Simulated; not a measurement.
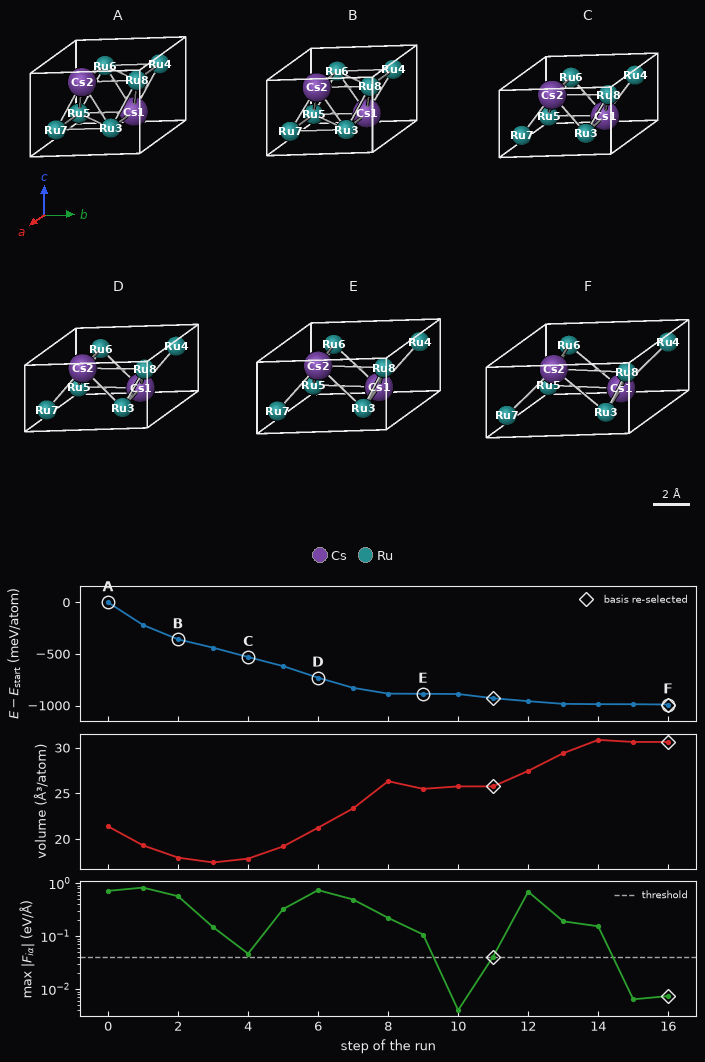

Frames of a relaxation of a crystal of CsRu$_{3}$ (built on the Ni3Sn (D0_19)_194 type) (coarse preliminary run), marked on the history of the run. Style: ball-and-stick. Shown: the cell of the calculation, slightly off an axis.

Case: Ni3Sn (D0_19) type (P6_3/mmc, No. 194).

All numbers below come from DFT PBE, scalar-relativistic, plane waves, PAW. (plane-wave cutoff 420 eV; k-point mesh 3 × 3 × 4; occupations gaussian; smearing width 0.1 eV; no spin polarisation; cell and atoms relaxed; force threshold 0.04 eV/Å; at most 70 steps)

Question: What happens along the run?

Answer: Over 14 accepted moves (16 points after the start) the energy falls by 990 meV per atom. The largest force component goes from 0.72 to 0.0074 eV/Å. The pressure goes from −14.81 to 0.18 GPa. At 2 points the geometry stayed and the basis and grid were re-selected for the new cell (energy shift of 40.9 meV per atom at most each time). The largest moves relative to the cell, 0.92 Å, are those of Ru3, Ru4, Ru5, Ru6, Ru7 and Ru8. Ru5 goes along [−2 −1 0]. Cs stays in place. Cell: a = b 6.268 → 8.155 Å (+30.1 %), c 5.031 → 4.257 Å (−15.4 %). Volume +43.2 %. Near-neighbour distances that change, for instance: Ru3–Ru5 3.128 → 5.665 Å, Cs1–Ru3 3.134 → 4.179 Å, Cs1–Ru4 3.096 → 3.902 Å, Cs1–Cs1 5.031 → 4.257 Å. The space group stays P6_3/mmc (No. 194). The run took 2.1 min on 1 thread of Intel(R) Xeon(R) Platinum 8375C CPU @ 2.90GHz (Ice Lake), on a shared host, peak memory 0.6 GiB. Energy changes below include the shifts from bases selected anew. From step 0 to 2: Ru atoms move most (0.11 Å), volume −16.0 %, energy −358 meV per atom. From step 2 to 4: Ru atoms move most (0.16 Å), volume −0.6 %, energy −172 meV per atom. From step 4 to 6: Ru atoms move most (0.18 Å), volume +19.0 %, energy −200 meV per atom. From step 6 to 9: Ru atoms move most (0.20 Å), volume +20.0 %, energy −156 meV per atom. From step 9 to 16: Ru atoms move most (0.14 Å), volume +20.2 %, energy −104 meV per atom.

```csv
step,"E − E(0), meV/atom","largest force component, eV/Å","pressure, GPa","volume, Å³/atom",note
0,0.00,0.7202,-14.81,21.393,
1,-219.61,0.8305,-10.51,19.312,
2,-358.40,0.5708,-2.74,17.974,
3,-439.23,0.1487,6.50,17.442,
4,-529.91,0.0468,11.10,17.859,
5,-617.92,0.3259,7.52,19.198,
6,-730.06,0.7442,5.15,21.249,
7,-828.44,0.4949,7.85,23.364,
8,-884.54,0.2224,-1.89,26.341,
9,-886.26,0.1077,0.79,25.501,
10,-888.13,0.0040,-0.02,25.773,
11,-929.06,0.0414,2.56,25.773,"same geometry, new basis"
12,-957.70,0.6947,3.75,27.471,
13,-983.63,0.1915,0.31,29.404,
14,-986.64,0.1543,0.24,30.868,
15,-987.10,0.0064,0.00,30.642,
16,-990.00,0.0074,0.18,30.642,"same geometry, new basis"
```
